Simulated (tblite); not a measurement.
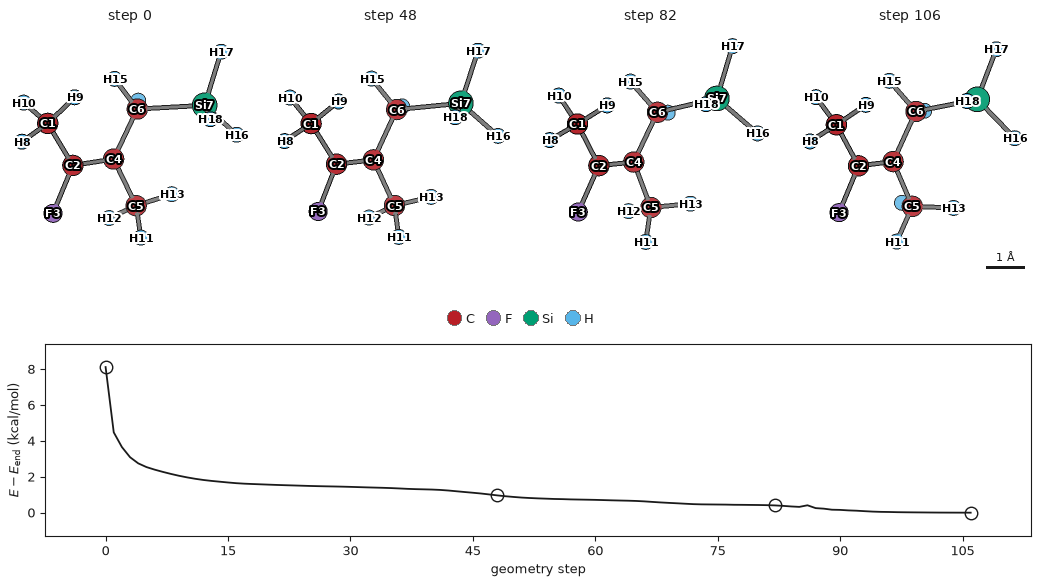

Frames of a relaxation of C₅H₁₁FSi, marked on the history of the run. Style: ball-and-stick. Shown at a tilt.

Computed with GFN2-xTB geometry optimisation, gas phase (tblite 0.8.0). 

### What happens along the run?

The largest move after the best rigid fit is that of an H atom, 0.82 Å. By element the largest moves are H 0.82 Å, C 0.31 Å, F 0.28 Å, Si 0.28 Å. Among the contacts that change: C–Si 1.870 → 1.911 Å, C–H 1.130 → 1.090 Å, C–C 1.522 → 1.499 Å, C–C 1.471 → 1.494 Å. Among the angles between lasting bonds that change: H–C–H 114.2° → 109.0°, C–C–F 117.5° → 112.7°, C–C–C 123.3° → 128.1°. Among other motions, groups turn about C–C by about 45°, C–C by about 25°. The energy falls by 8.11 kcal/mol in 106 geometry steps. From step 0 to 48: H atoms move most (0.42 Å), energy −7.15 kcal/mol. From step 48 to 82: H atoms move most (0.43 Å), energy −0.56 kcal/mol. From step 82 to 106: an H atom moves most (0.43 Å), energy −0.40 kcal/mol.

```csv
step,"E − E(0), kcal/mol"
0,0.00
1,-3.64
2,-4.46
3,-5.02
4,-5.37
5,-5.57
6,-5.71
7,-5.84
8,-5.95
9,-6.06
10,-6.15
15,-6.43
20,-6.55
25,-6.62
30,-6.68
35,-6.74
40,-6.82
45,-7.00
50,-7.24
55,-7.35
61,-7.41
66,-7.48
71,-7.61
76,-7.66
81,-7.69
86,-7.70
91,-7.99
96,-8.07
101,-8.10
106,-8.11
```

Time and hardware: the GFN2-xTB geometry optimisation behind this (18 atoms in its input) needed 1.2 s of wall time on one thread of Arm Neoverse N1, with a peak memory of 0.18 GiB. The host was shared with other jobs, which can slow a run.
